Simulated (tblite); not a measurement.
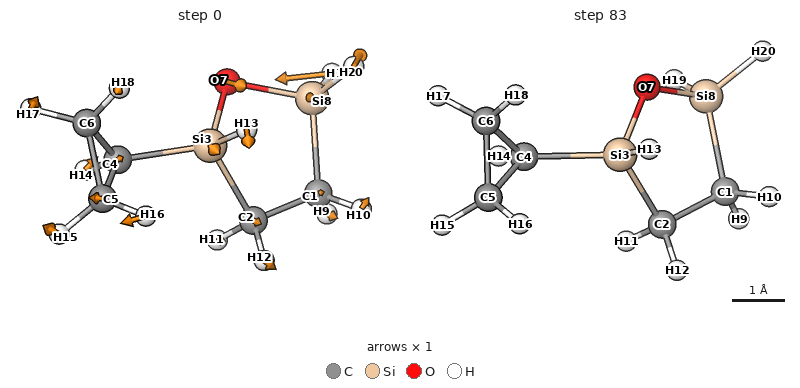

The structure of C5H12OSi2 before (left) and after (right) a relaxation, at one scale. The orange arrows give the displacements, at their true length.

The picture is a ball-and-stick view, seen at a tilt.

Theory: GFN2-xTB geometry optimisation, gas phase in tblite. 

Question: Describe what moved and what it gained.

Answer: Over 83 geometry steps the energy falls by 72.9 kJ/mol. The largest move after the best rigid fit is that of H19, 1.14 Å. By element the largest moves are H 1.14 Å, O 0.77 Å, Si 0.43 Å, C 0.31 Å. Among the contacts that change: Si3–O7 1.725 → 1.641 Å, O7–Si8 1.717 → 1.637 Å, C1–C2 1.487 → 1.536 Å, C6–H17 1.127 → 1.080 Å. Among the angles between lasting bonds that change: Si3–O7–Si8 100.3° → 119.5°, Si3–C4–C5 113.1° → 118.4°, C1–Si8–O7 103.8° → 98.7°. Among other motions, torsion angles change about O7–Si8 by about 40°, C1–Si8 by about 35°, Si3–O7 by about 35°.

Cost: the GFN2-xTB geometry optimisation behind this (20 atoms in its input) took 1.3 s of wall time on one thread of Arm Neoverse N1, with a peak memory of 0.18 GiB. The host was shared with other jobs, which can slow a run.
